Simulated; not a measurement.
# Calculations on CH₉NSi

## 1. Relaxation

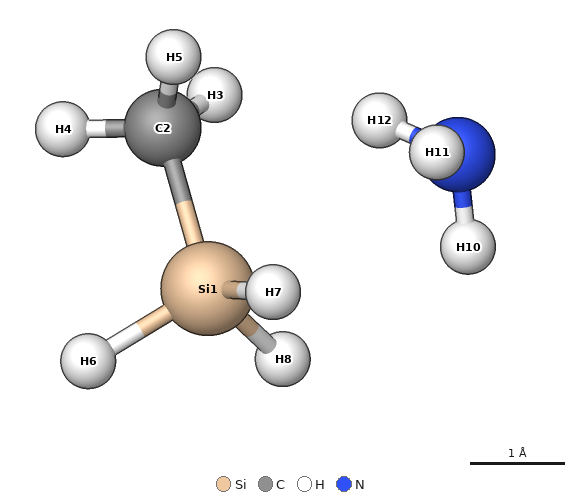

Starting structure of CH₉NSi. A ball-and-stick model, seen at a tilt.

The run was meant to prepare an end point of a later path (reaction) calculation, from a guessed geometry; whether the relaxed structure still is that end point isn't judged here.

Level of theory: RKS PBE/6-31G*.

Input
```yaml
crystal:
  periodic: [false, false, false]
  atoms:
    - { symbol: Si, position_ang: [0.117208, -0.009733, 0.209814] }
    - { symbol: C, position_ang: [0.247594, -0.084045, 2.086283] }
    - { symbol: H, position_ang: [-0.460715, -0.777891, 2.566126] }
    - { symbol: H, position_ang: [1.259517, -0.429253, 2.351123] }
    - { symbol: H, position_ang: [0.112426, 0.907164, 2.546728] }
    - { symbol: H, position_ang: [1.513916, -0.166936, -0.332095] }
    - { symbol: H, position_ang: [-0.396098, 1.287268, -0.337096] }
    - { symbol: H, position_ang: [-0.675268, -1.154734, -0.352822] }
    - { symbol: "N", position_ang: [-2.742934, 0.490174, 1.093666] }
    - { symbol: H, position_ang: [-2.72607, -0.051591, 0.224846] }
    - { symbol: H, position_ang: [-2.402959, 1.431361, 0.870471] }
    - { symbol: H, position_ang: [-2.040517, 0.071717, 1.736856] }
basis:
  gaussian: { orbitals: "6-31G*" }
hamiltonian:
  xc: pbe
relax:
  f_tol: 0.03
  max_steps: 50
```

Launched with:
```bash
dft run input.yaml --threads 1 --pin off --max-ram 2048MiB --backend cpu --events-out ev --progress --plain --runs-dir out
```

Q: Where does the relaxation end?

A: The largest move after the best rigid fit is that of H5, 1.03 Å. Largest moves by element: H 1.03 Å, N 0.54 Å, Si 0.30 Å, C 0.27 Å. Some distances before and after: N9–H12 1.040 → 1.027 Å, Si1–C2 1.882 → 1.893 Å. Bond angles that change, for instance: Si1–C2–H3 114.5° → 110.8°, C2–Si1–H6 106.9° → 110.5°, C2–Si1–H7 114.9° → 111.3°. Among other motions, groups turn about Si1–C2 by about 50°. Over 13 accepted moves (14 points after the start) the energy falls by 0.239 eV. The largest force component goes from 0.66 to 0.0099 eV/Å. The line search rejected the trial step at point 5 of the run, counted from 0. The forces were under the threshold at step 12 (counted from 0), but the run went on from there. The run took 38 s on 1 thread of Arm Neoverse V1, with other jobs on the host, peak memory 0.13 GiB.

Step by step:

| step | E − E(0), eV | largest force component, eV/Å | note |
| --- | --- | --- | --- |
| 0 | 0.0000 | 0.6601 |  |
| 1 | -0.1231 | 0.2115 |  |
| 2 | -0.1680 | 0.2735 |  |
| 3 | -0.1806 | 0.2025 |  |
| 4 | -0.1917 | 0.1450 |  |
| 5 | -0.1769 | 0.7003 | rejected |
| 6 | -0.2023 | 0.0832 |  |
| 7 | -0.2099 | 0.1564 |  |
| 8 | -0.2165 | 0.3281 |  |
| 9 | -0.2272 | 0.2386 |  |
| 10 | -0.2273 | 0.4107 |  |
| 11 | -0.2373 | 0.0836 |  |
| 12 | -0.2389 | 0.0184 |  |
| 13 | -0.2391 | 0.0579 |  |
| 14 | -0.2393 | 0.0099 |  |

The structure at the end:

```xyz
12

Si    0.4131    0.0548    0.1926
C     0.5124   -0.0524    2.0797
H    -0.4910    0.0255    2.5306
H     0.9558   -1.0119    2.3950
H     1.1347    0.7619    2.4872
H     1.7840   -0.0511   -0.4137
H    -0.1846    1.3599   -0.2499
H    -0.4234   -1.0579   -0.3723
N    -3.2736    0.4071    1.0157
H    -2.9731   -0.2525    0.2875
H    -2.7703    1.2806    0.8179
H    -2.8778    0.0495    1.8934
```

The end point in the same view:

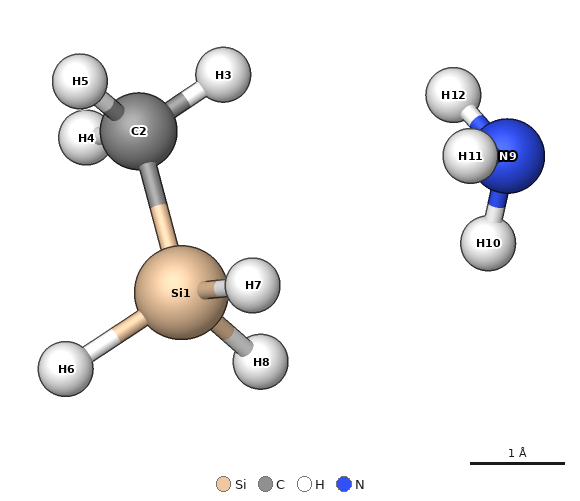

## 2. Relaxation

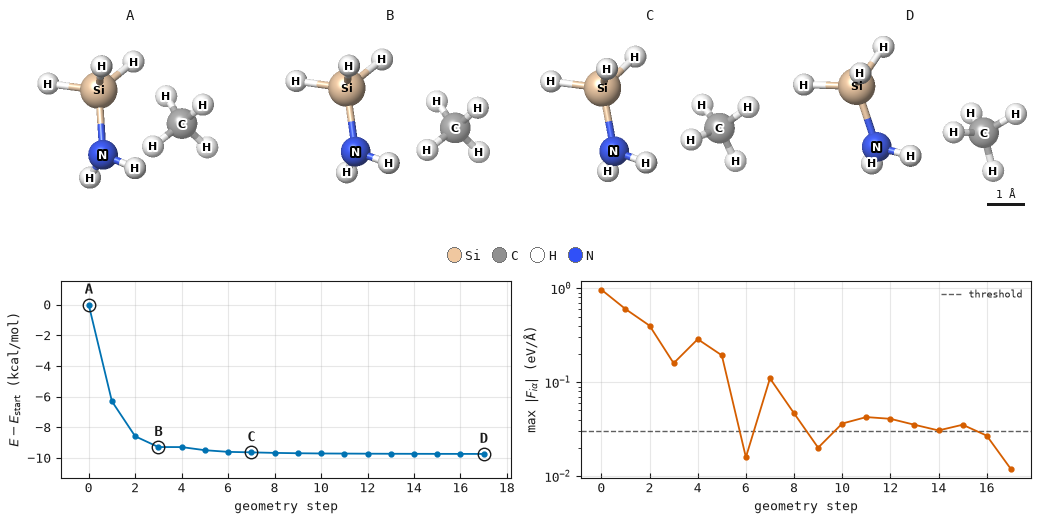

Frames of a relaxation of CH$_{9}$NSi, marked on the history of the run. Style: ball-and-stick. Shown from a free direction.

The run was meant to prepare an end point of a later path (reaction) calculation, from a guessed geometry; whether the relaxed structure still is that end point isn't judged here.

Computed with an electronic-structure code, RKS PBE/6-31G*. Settings: no spin polarisation; force threshold 0.03 eV/Å; at most 50 steps.

> Describe the path.

The atom that moves furthest after the best rigid fit is an H atom (1.22 Å). Largest moves by element: H 1.22 Å, Si 0.78 Å, C 0.76 Å, N 0.27 Å. Some distances before and after: N–Si 1.792 → 1.750 Å, H–Si 1.491 → 1.512 Å. Among the angles between lasting bonds that change: H–Si–N 125.0° → 117.8°, H–Si–N 104.2° → 107.3°, H–Si–H 104.7° → 107.0°. The energy falls by 9.74 kcal/mol in 17 geometry steps. Largest force component: 0.97 eV/Å at the start, 0.012 eV/Å at the end. The forces were under the threshold at step 6 (counted from 0), but the run went on from there. From step 0 to 3: an H atom moves most (0.54 Å), energy −9.29 kcal/mol. From step 3 to 7: an H atom moves most (0.40 Å), energy −0.35 kcal/mol. From step 7 to 17: an H atom moves most (0.49 Å), energy −0.10 kcal/mol.

## 3. Path

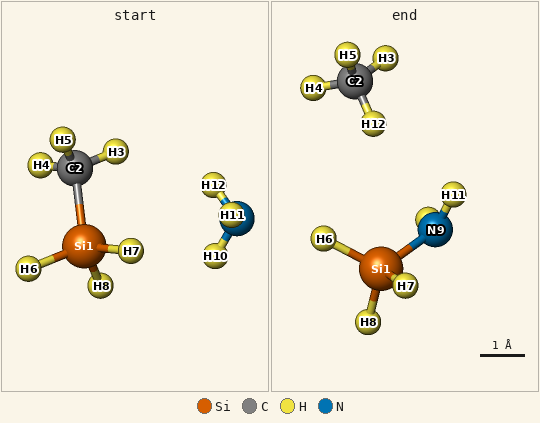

The two relaxed end points of a path for CH₉NSi, made up at the start of CH6Si and NH₃. A ball-and-stick model, seen at a tilt.

The calculation used RKS PBE/6-31G* in the program.

Run with 5 movable images; climbing image; force threshold 0.03 eV/Å; iteration limit 60.

Start:
```xyz
12

Si    0.4107    0.0448    0.1905
C     0.5142   -0.0503    2.0781
H    -0.4879    0.0345    2.5308
H     0.9545   -1.0094    2.3986
H     1.1406    0.7642    2.4786
H     1.7797   -0.0705   -0.4183
H    -0.1830    1.3493   -0.2592
H    -0.4315   -1.0683   -0.3651
N    -3.2726    0.4170    1.0200
H    -2.9764   -0.2486    0.2955
H    -2.7663    1.2872    0.8153
H    -2.8760    0.0636    1.8991
```

End:
```xyz
12

Si   -0.7456    0.2736   -1.1437
C    -0.0051   -0.1256    3.4205
H    -0.7947   -0.2152    4.1823
H     0.6003   -1.0445    3.4097
H     0.6400    0.7329    3.6603
H     0.6735    0.0918   -0.6551
H    -0.7739    1.5401   -1.9468
H    -1.0607   -0.9032   -2.0184
N    -2.0145    0.3852    0.0564
H    -2.2268   -0.4502    0.6043
H    -2.0261    1.2046    0.6659
H    -0.4602    0.0241    2.4285
```

**Predict the minimum-energy path and its barrier.**

Forward barrier 2.02 eV, backward barrier 2.45 eV, with image 2 at the top; the reaction energy is −0.43 eV. Breaking: N9–H12 (1.03 → 1.19 at the top → 2.86 Å), Si1–C2 (1.89 → 2.36 at the top → 4.64 Å). Forming: C2–H12 (3.40 → 1.56 at the top → 1.10 Å), Si1–N9 (3.79 → 1.92 at the top → 1.75 Å). The band converged in 30 iterations. The largest component of the band force went from 11 to 0.027 eV/Å. The climbing image converged on the top of the path. Its vibrational analysis gives one imaginary mode (1147i cm⁻¹), as a transition state must have.

Energies of the converged images:

```
image  path (Å)  E (eV)
    0      0.00   0.000
    1      2.20   0.168
    2      4.40   2.016
    3      5.81  -0.262
    4      7.22  -0.410
    5      8.62  -0.429
    6     10.03  -0.431
```

The geometry at the top of the path:

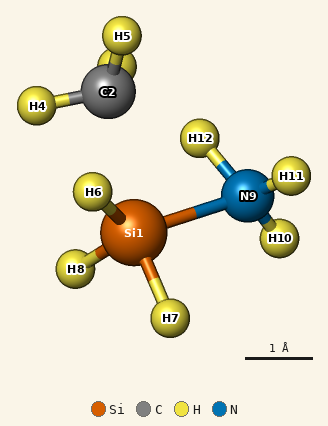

Limits of the set-up: the start holds two separate molecules, 2.5 Å apart at their closest, whose relative position is a soft coordinate and is computed without a dispersion correction.

Cost: 5.2 min on 1 thread of Arm Neoverse V1, with other jobs on the host, peak memory 0.11 GiB.
